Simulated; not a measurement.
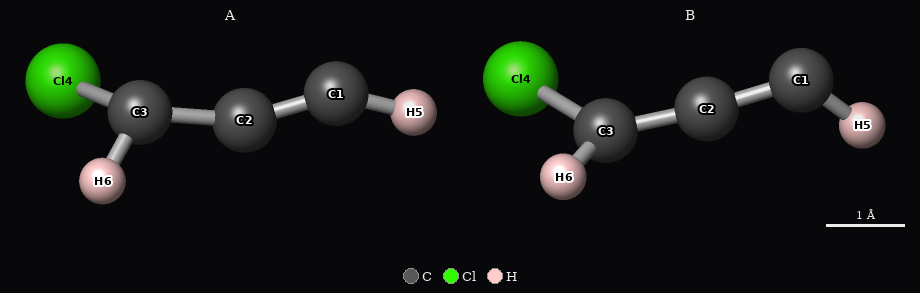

Two geometries of C₃H₂Cl (charge −1), drawn at one scale. One is the start of a relaxation, the other its converged end. The picture is a ball-and-stick view, seen from a free direction.

Method: RKS PBE0-D4/def2-TZVPD. Set-up: force threshold 0.005 eV/Å; at most 200 steps.

> Which geometry has the lower energy?

Structure B is the relaxed one. Over 14 accepted moves (18 points after the start) the energy falls by 31.1 kJ/mol. The largest force component goes from 1.4 to 0.0029 eV/Å. The line search rejected the trial steps at points 3, 7, 11, 14 of the run. The largest move after the best rigid fit is that of C3, 0.33 Å. By element the largest moves are C 0.33 Å, H 0.23 Å, Cl 0.06 Å. Among the contacts that change: C3–Cl4 1.850 → 1.788 Å, C1–C2 1.230 → 1.278 Å, C2–C3 1.375 → 1.329 Å, C1–H5 1.062 → 1.093 Å. Bond angles that change, for instance: C2–C1–H5 146.7° → 119.8°, C1–C2–C3 156.5° → 173.7°, C2–C3–H6 116.6° → 127.2°. The run took 64 s on 2 threads of Arm Neoverse V1 (shared host).
